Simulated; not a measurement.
**Run report: GaP2, single-point calculation**

- system: GaP2 (P4/mmm, 3 atoms in the cell)
- method: DFT, PBE, plane waves, PAW

The structure was made by a generator, so it may or may not be a known phase.

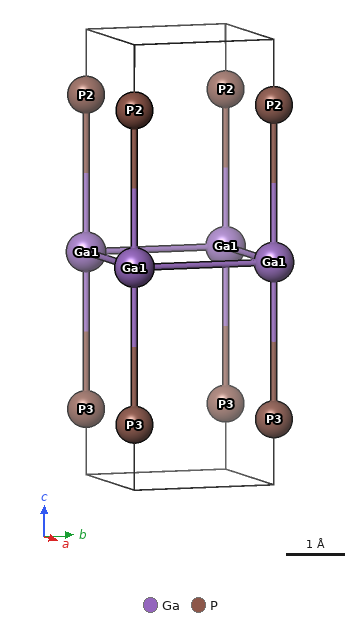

Fig. 1: The input geometry (ball-and-stick view of the cell of the calculation, seen slightly off an axis; atoms are numbered from 1 in the order of the input). An atom can appear more than once, as a periodic image.

**The input**
```yaml
crystal:
  lattice:
    - [2.5564090763, 0.0, 0.0]
    - [0.0, 2.5564090763, 0.0]
    - [0.0, 0.0, 7.7619091023]
  atoms:
    - { symbol: Ga, position: [0.0, 0.0, 0.5] }
    - { symbol: P, position: [0.0, 0.0, 0.8528867721] }
    - { symbol: P, position: [0.0, 0.0, 0.1471132279] }
basis:
  ecutwfc: 420
  ENCUT: 60
kpoints:
  mp_grid: { grid: [18, 18, 6] }
hamiltonian:
  xc: pbe
scf:
  occupations: { method: gaussian, width: 0.1 }
  max_iter: 60
output:
  forces: true
  eigenvalues: true
  stress: true
```

Launched with:
```bash
dft run input.yaml --threads 1 --pin off --max-ram 2560MiB --backend cpu --events-out ev --progress --plain --runs-dir out
```

**The program's output**
```
Error: YAML parse error: error: line 12 column 3: unknown field `ENCUT`, expected one of ecutwfc, ecutrho_ratio, smooth_cutoff_half_width, xc_grid, low_memory, fft_grid_basis, precision, gaussian, splines
  --> <input>:12:3
   |
10 | basis:
11 |   ecutwfc: 420
12 |   ENCUT: 60
   |   ^ unknown field `ENCUT`, expected one of ecutwfc, ecutrho_ratio, smooth_cutoff_half_width, xc_grid, low_memory, fft_grid_basis, precision, gaussian, splines
13 | kpoints:
14 |   mp_grid: { grid: [18, 18, 6] }
   |
```

**What the run reported**

| quantity | value |
| --- | --- |
| outcome | refused by the program |
| space group (tolerance 0.01 Å) | P4/mmm (123) |
| hardware | 1 thread of Intel Xeon @ 2.50GHz (Skylake/Cascade Lake), 189 GiB of memory available, shared host |

**What went wrong**

A setting was made wrong on purpose: a keyword of another program (`basis.ENCUT`). The program refused the input: “YAML parse error: error: line 12 column 3: unknown field `ENCUT`, expected one of ecutwfc, ecutrho_ratio, smooth_cutoff_half_width, xc_grid, low_memory, fft_grid_basis, precision, gaussian, splines --> <input>:12:3 | 10 | basis: 11 | ecutwfc: 420 12 | ENCUT: 60 | ^ unknown field `ENCUT`, expected one of ecutwfc, …”

Time and hardware: the run behind this (3 atoms in its input) lasted 0.06 s of wall time on one thread of Intel Xeon at 2.5 GHz (Skylake/Cascade Lake). The machine was shared, and the program was a development build.
